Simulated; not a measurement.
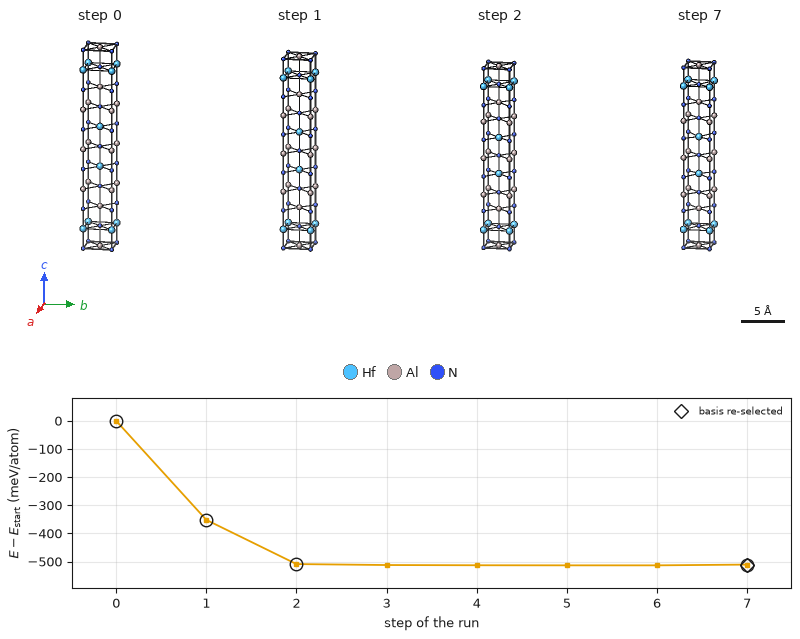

Frames of a relaxation of solid Hf$_{2}$Al$_{3}$N$_{5}$ (a generated structure, set up in I4/mmm) (coarse preliminary run), marked on the history of the run. Style: ball-and-stick. Shown: the conventional cell (2 times the calculation's cell), slightly off an axis. Lengths and directions refer to the drawn axes.

These are results of DFT PBE, scalar-relativistic, plane waves, PAW, not measurements. (plane-wave cutoff 420 eV; k-point mesh 8 × 8 × 8; occupations gaussian; smearing width 0.1 eV; no spin polarisation; cell and atoms relaxed; force threshold 0.04 eV/Å; at most 70 steps)

Question: What happens along the run?

Answer: The largest moves relative to the cell, 0.17 Å, are those of N atoms. By element the largest moves are N 0.17 Å, Al 0.10 Å, Hf 0.04 Å. The drawn cell changes as follows: a = b 3.389 → 3.080 Å (−9.1 %), c 23.961 → 21.753 Å (−9.2 %); the volume changes by −25.0 %. Near-neighbour distances that change, for instance: Al–N 2.396 → 1.951 Å, Hf–Hf 3.389 → 3.080 Å, Al–N 2.396 → 2.111 Å, Al–N 2.396 → 2.178 Å. Among the angles between lasting bonds that change: Hf–N–Hf 180.0° → 173.6°, Hf–N–Al 90.0° → 93.2°, Hf–N–Al 90.0° → 86.8°. The space group stays I4/mmm (No. 139). The energy falls by 510 meV per atom in 6 accepted moves (7 points after the start). Largest force component: 0.72 eV/Å at the start, 0.0082 eV/Å at the end. The pressure goes from −34.00 to −0.36 GPa. The SCF was repeated once at an unchanged geometry on a basis and grid sized afresh for the cell, which shifted the energy by 2.7 meV per atom at most. Energy changes below include the shifts from bases selected anew. From step 0 to 1: Al atoms move most (0.03 Å), volume −13.8 %, energy −352 meV per atom. From step 1 to 2: N atoms move most (0.12 Å), volume −14.0 %, energy −157 meV per atom. From step 2 to 7: N atoms move most (0.11 Å), volume +1.2 %, energy −1.8 meV per atom.

Timing: the PBE cell relaxation behind this (10 atoms in its input) took 2.1 min on 4 threads of Intel Xeon at 2.5 GHz (Skylake/Cascade Lake), with a peak memory of 0.75 GiB. Launch command: `dft run input.yaml --threads 4 --pin off --max-ram 8192MiB --backend cpu --events-out ev --progress --plain --runs-dir out`. The host was shared, so the time is rough. The program was a development build.
